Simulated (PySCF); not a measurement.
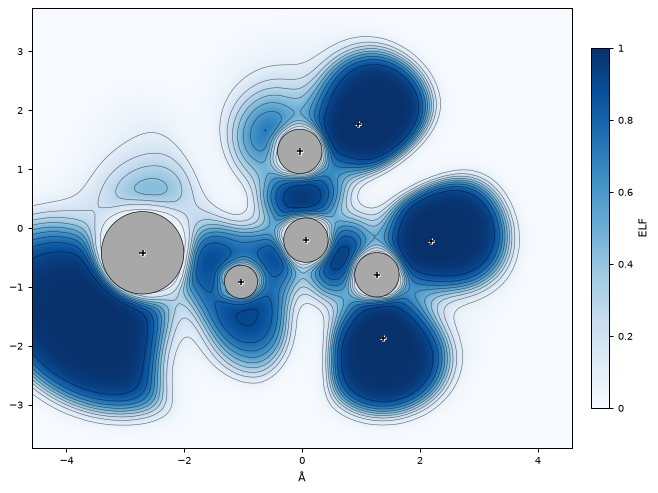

The electron localisation function on a plane through atoms (crosses mark nuclei in the plane; grey discs cover the cores).

Computed with PBE0/pcSseg-1, SCF density, gas phase, non-relativistic in PySCF 2.14.0.

Candidates:
A. Cl2H2S2Si (SMILES S[Si](S)(Cl)Cl)
B. C3H7OSi (SMILES C=C(C)O[SiH2-]) (charge −1)
C. C7H18N2Si (SMILES CN(C)[SiH2]N(C)CC1CC1)

**Which system is this?**

Candidate B: C3H7OSi on the plane of atoms C2, C3 and H8, which holds C, O, Si and H. C–O (1.31 Å): the ELF peaks at about 0.90 between the atoms, as expected for a polar covalent bond. C–C (1.34 Å): the ELF peaks at about 0.95 between the atoms; a multiple bond.

Timing: 3 timed runs behind this (PBE0/pcSseg-1 NMR shielding; inputs of 7 to 28 atoms) took 13 to 95 s of wall time each, on one thread of Arm Neoverse V1 or Arm Neoverse V2. The hosts were shared, so the times are rough.
